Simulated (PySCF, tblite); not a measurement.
# C₆H₅F₂N: changes of charge, electronic excitations, part 2 of 3

tblite 0.8.0 and PySCF 2.14.0. Atoms count from 0. Earlier steps stand in the parts before.

## 7. Single point (C6H5F2N+ (doublet)): wB97X-D3(BJ)/ma-def2-TZVP

Geometry: PBE0-D3(BJ)/def2-SVP, that of another charge or spin state.

The job: settings as JSON, then the geometry in Å.

```
{"job": {"kind": "sp", "xc": "wB97X", "basis": "ma-def2-TZVP", "d3": "d3bj", "grid": 2}, "charge": 1, "multiplicity": 2}
N      2.182725    -0.801404    -0.061333
C      0.873809    -0.364011    -0.022871
C     -0.225548    -1.226469     0.081490
C     -1.534439    -0.747481     0.062872
C     -1.758371     0.615249    -0.065186
F     -3.007411     1.084164    -0.083899
C     -0.698203     1.509933    -0.169649
C      0.589828     1.005450    -0.147163
F      1.631664     1.844460    -0.232163
H      2.367391    -1.686209     0.391955
H      2.876833    -0.093305     0.140836
H     -0.046697    -2.300370     0.175213
H     -2.385165    -1.425570     0.145260
H     -0.870207     2.582543    -0.263756
```

Output:

```text
final grid: 128312 points
cycle   1  E = -486.0980990282  dE = -1.983e-02  |g| = 1.726e-01  |ddm| = 7.355e-01
cycle   2  E = -486.1022836210  dE = -4.185e-03  |g| = 1.503e-01  |ddm| = 3.498e-01
cycle   3  E = -486.1114414977  dE = -9.158e-03  |g| = 2.373e-02  |ddm| = 1.619e-01
cycle   4  E = -486.1117079082  dE = -2.664e-04  |g| = 7.088e-03  |ddm| = 2.630e-02
cycle   5  E = -486.1118348742  dE = -1.270e-04  |g| = 4.107e-03  |ddm| = 2.767e-02
cycle   6  E = -486.1118715915  dE = -3.672e-05  |g| = 2.227e-03  |ddm| = 1.321e-02
cycle   7  E = -486.1118928589  dE = -2.127e-05  |g| = 1.543e-03  |ddm| = 9.790e-03
cycle   8  E = -486.1119009568  dE = -8.098e-06  |g| = 7.836e-04  |ddm| = 6.115e-03
cycle   9  E = -486.1119039992  dE = -3.042e-06  |g| = 3.212e-04  |ddm| = 4.442e-03
cycle  10  E = -486.1119044467  dE = -4.475e-07  |g| = 1.719e-04  |ddm| = 1.601e-03
cycle  11  E = -486.1119045367  dE = -9.001e-08  |g| = 1.033e-04  |ddm| = 6.461e-04
cycle  12  E = -486.1119045550  dE = -1.829e-08  |g| = 4.745e-05  |ddm| = 2.054e-04
cycle  13  E = -486.1119045640  dE = -8.964e-09  |g| = 3.331e-05  |ddm| = 1.742e-04
converged SCF energy = -486.1119045640
```

Wall time 70 s (1 thread of Arm Neoverse V1, shared host); peak memory 1.7 GiB.

## 8. Relaxing the molecule with GFN2-xTB

This step treats C₆H₅F₂N+ (doublet), labelled `N[C]1C=CC(=[F+])C=C1F` (the label fixes atoms and charge, not where charge and spin sit).

The job: settings as JSON, then the geometry in Å.

```
{"job": {"kind": "relax", "xc": "GFN2-xTB", "basis": "xTB"}, "charge": 1, "multiplicity": 2}
N      2.199000    -0.807500    -0.066600
C      0.863100    -0.355400    -0.045900
C     -0.208100    -1.234100     0.084700
C     -1.536900    -0.732900     0.042300
C     -1.761600     0.611400    -0.053800
F     -3.018400     1.082400    -0.092700
C     -0.697800     1.515800    -0.180700
C      0.601300     1.014500    -0.142100
F      1.640700     1.837600    -0.233400
H      2.358000    -1.688900     0.397300
H      2.869900    -0.097300     0.134000
H     -0.055100    -2.307100     0.175100
H     -2.396300    -1.423200     0.161900
H     -0.862800     2.580600    -0.272600
```

Output:

```text
step      E/eV     max force
  0    -742.21520    3.473
  1    -742.47623    1.797
  2    -742.54665    1.080
  3    -742.59362    0.914
  4    -742.64576    0.478
  5    -742.66331    0.329
  6    -742.67152    0.247
  7    -742.67737    0.203
  8    -742.68015    0.172
  9    -742.68166    0.109
 10    -742.68301    0.091
 11    -742.68462    0.101
 12    -742.68602    0.082
 13    -742.68702    0.070
 14    -742.68776    0.085
 15    -742.68858    0.101
 16    -742.68946    0.080
 17    -742.69009    0.058
 18    -742.69039    0.037
 19    -742.69055    0.037
 20    -742.69069    0.036
 21    -742.69087    0.040
 22    -742.69109    0.046
 23    -742.69135    0.048
 24    -742.69159    0.039
 25    -742.69180    0.031
 26    -742.69197    0.032
 27    -742.69212    0.033
 28    -742.69226    0.031
 29    -742.69236    0.024
 30    -742.69244    0.023
 31    -742.69251    0.022
 32    -742.69259    0.026
 33    -742.69268    0.025
 34    -742.69278    0.026
 35    -742.69286    0.021
 36    -742.69291    0.017
 37    -742.69294    0.013
 38    -742.69296    0.013
 39    -742.69299    0.013
 40    -742.69300    0.010
 41    -742.69301    0.006
```

Along the way: (not every step is listed)

| step | energy from step 0 (eV) | largest force (eV/Å) |
| --- | --- | --- |
| 0 | 0.0000 | 3.4735 |
| 1 | -0.2610 | 1.7969 |
| 2 | -0.3315 | 1.0802 |
| 3 | -0.3784 | 0.9139 |
| 4 | -0.4306 | 0.4777 |
| 5 | -0.4481 | 0.3291 |
| 6 | -0.4563 | 0.2469 |
| 7 | -0.4622 | 0.2029 |
| 8 | -0.4650 | 0.1720 |
| 10 | -0.4678 | 0.0909 |
| 12 | -0.4708 | 0.0816 |
| 14 | -0.4726 | 0.0849 |
| 16 | -0.4743 | 0.0802 |
| 18 | -0.4752 | 0.0375 |
| 20 | -0.4755 | 0.0363 |
| 22 | -0.4759 | 0.0463 |
| 24 | -0.4764 | 0.0391 |
| 26 | -0.4768 | 0.0320 |
| 28 | -0.4771 | 0.0312 |
| 30 | -0.4772 | 0.0226 |
| 32 | -0.4774 | 0.0264 |
| 34 | -0.4776 | 0.0260 |
| 36 | -0.4777 | 0.0175 |
| 37 | -0.4777 | 0.0126 |
| 38 | -0.4778 | 0.0132 |
| 39 | -0.4778 | 0.0127 |
| 40 | -0.4778 | 0.0101 |
| 41 | -0.4778 | 0.0057 |

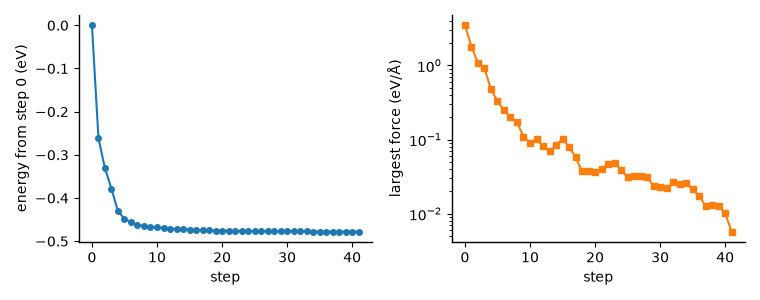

Energy and largest force along the relaxation.

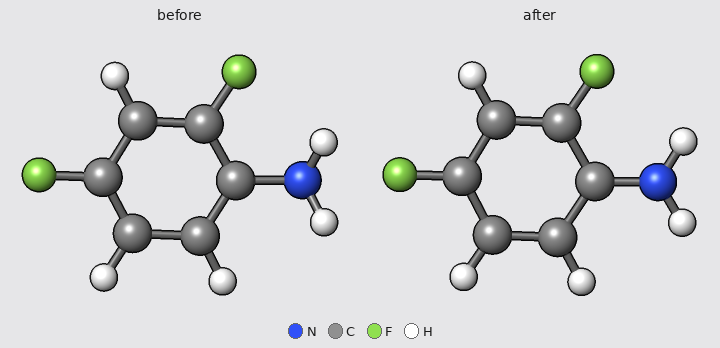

Before and after, at one scale.

Distances of close pairs at the start and the end, largest changes first:

| bond | before (Å) | after (Å) | change (Å) |
| --- | --- | --- | --- |
| N0–C1 | 1.410 | 1.324 | -0.087 |
| C2–C3 | 1.421 | 1.366 | -0.055 |
| C3–C4 | 1.366 | 1.411 | +0.045 |
| C1–C7 | 1.398 | 1.440 | +0.042 |
| C4–F5 | 1.343 | 1.309 | -0.034 |
| C1–C2 | 1.392 | 1.425 | +0.033 |
| C3–H12 | 1.109 | 1.080 | -0.029 |
| C6–C7 | 1.393 | 1.369 | -0.024 |

The next job starts from the end point, and lists it.

## 9. Harmonic vibrations with GFN2-xTB

The job: settings as JSON, then the geometry in Å.

```
{"job": {"kind": "ir", "xc": "GFN2-xTB", "basis": "xTB"}, "charge": 1, "multiplicity": 2}
N      2.125982    -0.772955     0.095451
C      0.872317    -0.351240     0.038294
C     -0.237803    -1.239588     0.126093
C     -1.517607    -0.766097     0.065208
C     -1.742454     0.618605    -0.088078
F     -2.974244     1.057409    -0.146489
C     -0.690043     1.536561    -0.180010
C      0.589318     1.051980    -0.117345
F      1.630848     1.864344    -0.199064
H      2.344306    -1.755413     0.202092
H      2.896795    -0.116133     0.034249
H     -0.049792    -2.296461     0.241907
H     -2.368554    -1.427828     0.131958
H     -0.884216     2.592850    -0.296992
```

Output:

```text
mode    cm-1     km/mol
  1     113.6      2.01
  2     200.5      4.76
  3     280.2     14.21
  4     305.3      4.80
  5     326.3      3.74
  6     393.3      1.22
  7     409.0     10.92
  8     473.4      4.91
  9     509.5      0.01
 10     537.4      0.55
 11     593.3      1.59
 12     623.7    258.13
 13     683.4     11.24
 14     707.0      6.00
 15     805.7      2.99
 16     830.2     50.92
 17     875.9     45.12
 18     913.8      0.29
 19     944.7      4.83
 20     971.3      9.23
 21    1114.1     83.90
 22    1149.1     35.69
 23    1203.7     39.26
 24    1248.0     37.05
 25    1330.3     12.08
 26    1378.4    138.03
 27    1412.8     50.15
 28    1427.4    110.57
 29    1475.7     19.00
 30    1524.6    397.16
 31    1588.4     50.67
 32    3095.9      4.36
 33    3102.0     36.67
 34    3106.7     17.55
 35    3369.8    266.74
 36    3430.6     96.87
ZPE 253.938  H(298)-E 276.447  G(298)-E 168.368 kJ/mol  S 362.50 J/(mol K)
```

The strongest bands and the atoms that carry them (share of the mass-weighted mode):

| cm⁻¹ | km/mol | atoms |
| --- | --- | --- |
| 624 | 258.1 | H10 49 %, H9 29 %, N0 20 % |
| 830 | 50.9 | H11 42 %, H12 25 %, C2 15 % |
| 1114 | 83.9 | H12 38 %, H11 14 %, H13 13 % |
| 1378 | 138.0 | H10 26 %, H9 24 %, C4 17 % |
| 1427 | 110.6 | C4 27 %, C6 20 %, C1 17 %, C3 13 % |
| 1525 | 397.2 | C1 48 %, N0 29 % |
| 3370 | 266.7 | H10 72 %, H9 24 % |
| 3431 | 96.9 | H9 70 %, H10 22 % |

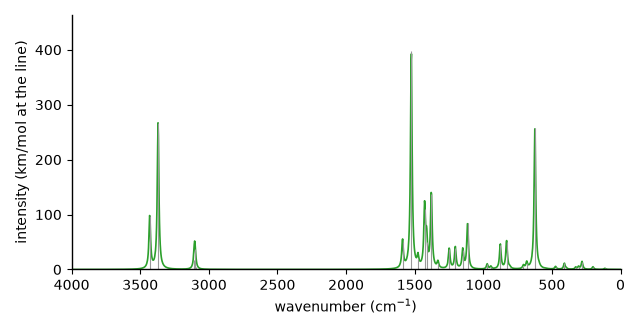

The infrared spectrum from these modes, unscaled. Lines are broadened to a width of 14 cm⁻¹ (Lorentzian).

## 10. Geometry optimisation at PBE0-D3(BJ)/def2-SVP

This step treats C₆H₅F₂N+ (doublet), labelled `N[C]1C=CC(=[F+])C=C1F` (the label fixes atoms and charge, not where charge and spin sit).

Settings changed since step 9:

```diff
@@ -1,2 +1,2 @@
-{"job": {"kind": "ir", "xc": "GFN2-xTB", "basis": "xTB"}, "charge": 1, "multiplicity": 2}
+{"job": {"xc": "PBE0", "basis": "def2-SVP", "d3": "d3bj", "grid": 1, "kind": "geom"}, "charge": 1, "multiplicity": 2}
 N      2.125982    -0.772955     0.095451
```

Output:

```text
step   0  E = -484.93465315  max force = 0.011358
step   1  E = -484.93376014  max force = 0.005566
step   2  E = -484.93507778  max force = 0.001299
step   3  E = -484.93535862  max force = 0.001993
step   4  E = -484.93534468  max force = 0.002411
step   5  E = -484.93540452  max force = 0.000319
step   6  E = -484.93540524  max force = 0.000721
step   7  E = -484.93540772  max force = 0.000165
optimisation converged
```

It took 2.1 min on 1 thread of Arm Neoverse V1, shared host.

The steps of the relaxation: (the energy doesn't fall at every step)

| step | energy from step 0 (eV) | largest force component (eV/Å) |
| --- | --- | --- |
| 0 | 0.0000 | 0.5841 |
| 1 | 0.0243 | 0.2862 |
| 2 | -0.0116 | 0.0668 |
| 3 | -0.0192 | 0.1025 |
| 4 | -0.0188 | 0.1240 |
| 5 | -0.0204 | 0.0164 |
| 6 | -0.0205 | 0.0371 |
| 7 | -0.0205 | 0.0085 |

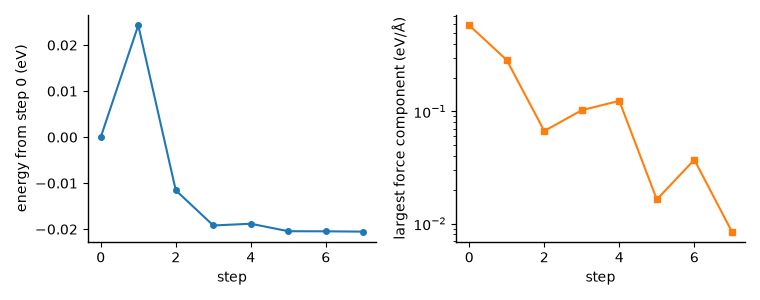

Energy and force, step by step.

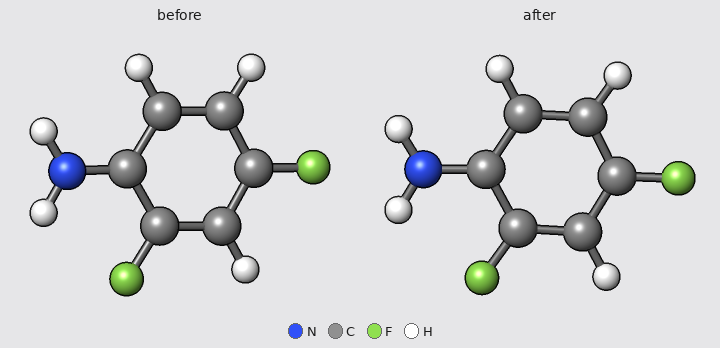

Before and after, at one scale.

Close pairs (by a distance rule), those that changed most:

| bond | before (Å) | after (Å) | change (Å) |
| --- | --- | --- | --- |
| C7–F8 | 1.323 | 1.310 | -0.013 |
| C2–H11 | 1.080 | 1.092 | +0.013 |
| C3–H12 | 1.080 | 1.092 | +0.012 |
| C4–F5 | 1.309 | 1.297 | -0.011 |
| C6–H13 | 1.080 | 1.092 | +0.011 |
| C3–C4 | 1.411 | 1.417 | +0.006 |
| N0–H9 | 1.012 | 1.016 | +0.004 |
| C4–C6 | 1.400 | 1.403 | +0.004 |

The final coordinates are the input of the step that follows.

| at the end point | value |
| --- | --- |
| point group (found at 0.08 Å tolerance) | Cs |
| rotational constants (GHz, main isotopes) | 3.079, 1.325, 0.926 |
| ⟨S²⟩ | 0.768 |

## 11. Harmonic vibrations (C6H5F2N+ (doublet), N[C]1C=CC(=[F+])C=C1F): PBE0-D3(BJ)/def2-SVP

The job: settings as JSON, then the geometry in Å.

```
{"job": {"xc": "PBE0", "basis": "def2-SVP", "d3": "d3bj", "grid": 2, "kind": "hessian"}, "charge": 1, "multiplicity": 2}
N      2.051251    -0.835385    -0.448556
C      0.831142    -0.386283    -0.183991
C     -0.257016    -1.248334     0.152084
C     -1.491970    -0.721410     0.416818
C     -1.676685     0.682069     0.354388
F     -2.853589     1.162507     0.614289
C     -0.641328     1.570350     0.024831
C      0.590927     1.033040    -0.237127
F      1.618664     1.783909    -0.549110
H      2.270109    -1.827564    -0.422868
H      2.800981    -0.188144    -0.683512
H     -0.090303    -2.326926     0.196163
H     -2.343839    -1.352686     0.677272
H     -0.812973     2.647489    -0.018588
```

Output:

```text
coarse grid: 12856 points
cycle   1  E = -484.7861638253  dE =  1.965e+00  |g| = 4.636e-01  |ddm| = 3.228e+00
cycle   2  E = -484.6895351312  dE =  9.663e-02  |g| = 7.030e-01  |ddm| = 1.100e+00
cycle   3  E = -484.8721365728  dE = -1.826e-01  |g| = 7.256e-02  |ddm| = 7.157e-01
cycle   4  E = -484.8737660613  dE = -1.629e-03  |g| = 3.850e-02  |ddm| = 1.115e-01
cycle   5  E = -484.8745333178  dE = -7.673e-04  |g| = 1.283e-02  |ddm| = 5.474e-02
cycle   6  E = -484.8746346620  dE = -1.013e-04  |g| = 6.642e-03  |ddm| = 2.047e-02
cycle   7  E = -484.8746754534  dE = -4.079e-05  |g| = 2.441e-03  |ddm| = 1.040e-02
cycle   8  E = -484.8746897278  dE = -1.427e-05  |g| = 1.526e-03  |ddm| = 8.942e-03
cycle   9  E = -484.8746929447  dE = -3.217e-06  |g| = 6.735e-04  |ddm| = 3.871e-03
final grid: 128312 points
cycle  10  E = -484.9354642712  dE = -2.960e-05  |g| = 4.719e-03  |ddm| = 2.079e-02
cycle  11  E = -484.9354587268  dE =  5.544e-06  |g| = 6.315e-03  |ddm| = 1.100e-02
cycle  12  E = -484.9354748424  dE = -1.612e-05  |g| = 8.961e-04  |ddm| = 6.791e-03
cycle  13  E = -484.9354751492  dE = -3.067e-07  |g| = 1.198e-04  |ddm| = 9.845e-04
cycle  14  E = -484.9354751803  dE = -3.110e-08  |g| = 1.010e-04  |ddm| = 3.333e-04
cycle  15  E = -484.9354751955  dE = -1.526e-08  |g| = 5.972e-05  |ddm| = 2.379e-04
cycle  16  E = -484.9354752052  dE = -9.620e-09  |g| = 3.134e-05  |ddm| = 2.459e-04
cycle  17  E = -484.9354752066  dE = -1.464e-09  |g| = 1.858e-05  |ddm| = 1.052e-04
cycle  18  E = -484.9354752070  dE = -3.635e-10  |g| = 5.784e-06  |ddm| = 4.681e-05
cycle  19  E = -484.9354752070  dE = -2.785e-11  |g| = 3.363e-06  |ddm| = 1.082e-05
converged SCF energy = -484.9354752070

mode    cm-1
  1     130.2
  2     218.3
  3     313.0
  4     337.6
  5     356.2
  6     441.9
  7     445.8
  8     502.2
  9     568.9
 10     577.3
 11     635.3
 12     650.7
 13     708.8
 14     736.3
 15     820.9
 16     834.4
 17     888.4
 18     971.6
 19     987.5
 20    1024.6
 21    1150.8
 22    1211.5
 23    1283.6
 24    1345.9
 25    1420.8
 26    1480.5
 27    1550.0
 28    1560.7
 29    1586.1
 30    1654.0
 31    1724.2
 32    3232.1
 33    3250.3
 34    3252.0
 35    3558.9
 36    3684.8
ZPE 269.735  H(298)-E 291.038  G(298)-E 185.143 kJ/mol  S 355.17 J/(mol K)
```

It took 20 min on 1 thread of Arm Neoverse V1, shared host; peak memory 2.4 GiB.

Zero-point energy 269.74 kJ/mol (xTB gave 253.94).

(Continued in part 3 of 3.)
